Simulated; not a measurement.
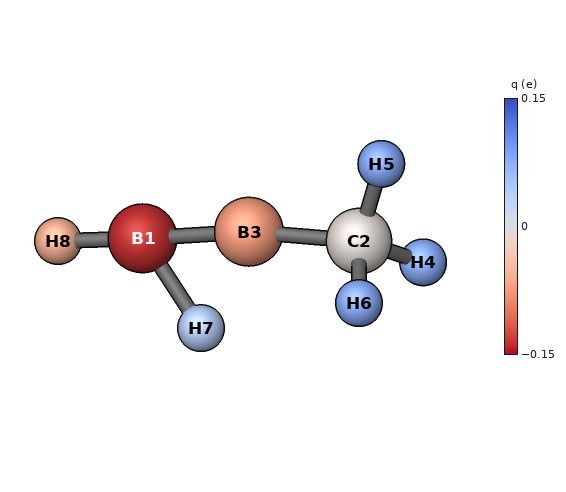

Atoms are coloured by their Mulliken charges. Charge 0, doublet. The geometry was computed by an optimisation with PBE-D4/def2-SVP. No frequency run is at hand to confirm it as a minimum. Properties computed with UKS PBE-D4/def2-SVP.

Which atom carries the highest charge (most positive or least negative)?

H5 (0.08 e).

And the lowest?

B1 (−0.14 e).

Give the Mulliken charges atom by atom.

| atom | value (e) |
| --- | --- |
| B1 | −0.14 |
| C2 | −0.01 |
| B3 | −0.07 |
| H4 | 0.07 |
| H5 | 0.08 |
| H6 | 0.07 |
| H7 | 0.04 |
| H8 | −0.05 |

Mulliken values depend strongly on the basis set and can even reverse the polarity of a bond.

The run behind this (8 atoms in its input) needed 48 s of wall time on 2 threads of Arm Neoverse V2. The host was shared, and the program was a development build.
